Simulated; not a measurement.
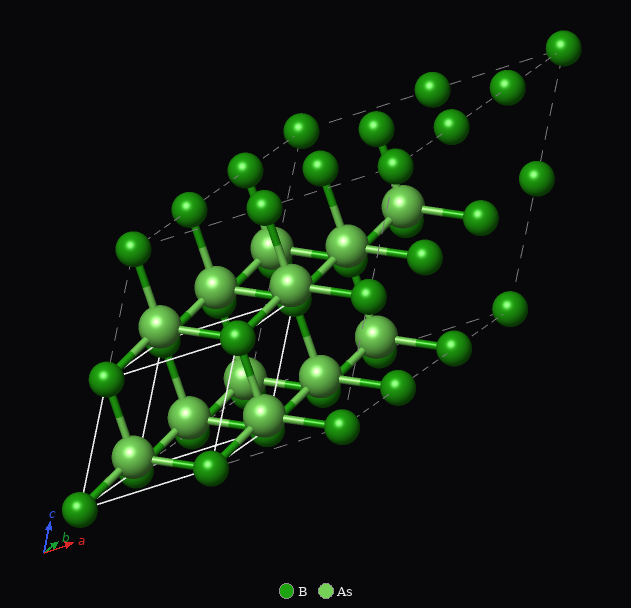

An orthographic ball-and-stick view of the structure, slightly off an axis. One simulation cell is drawn solid; the view covers 2×3×2 cells.

The input:
```yaml
crystal:
  lattice:
    - [0.0, 2.320111576, 2.4249710624]
    - [2.320111576, 0.0, 2.4249710624]
    - [2.320111576, 2.320111576, 0.0]
  atoms:
    - { symbol: B, position: [0.0, 0.0, 0.0] }
    - { symbol: As, position: [0.25, 0.25, 0.25] }
kpoints:
  mp_grid: { grid: [8, 8, 8] }
hamiltonian:
  xc: r2scan
scf:
  occupations: { method: fixed }
dielectric: {}
```
Run as:
```sh
dft run input.yaml --threads 2 --pin off --max-ram 20275MiB --backend cpu --events-out ev --progress --plain --runs-dir out
```

The calculation used an electronic-structure code, DFT, r2SCAN, plane waves, PAW, with a basis cut at 500 eV, k-mesh 8×8×8, no spin polarisation.

> Is it conducting or gapped at this level?

A semiconductor at this level, with a gap of 0.98 eV, indirect; the smallest direct gap is 3.24 eV.

> State the electronic part of the dielectric constant.

ε∞ averages 9.2.

The structure was taken from a structure type filled with these elements by a generator (whether the compound takes this form wasn't checked). The cell was then strained or its atoms displaced on purpose. A calculation with the program used it as input.

Timing: the run behind this (2 atoms in its input) needed 56 s on 2 threads of AMD EPYC 7R13 (Zen 3), with a peak memory of 1.3 GiB. The host was shared, and the program was a development build.
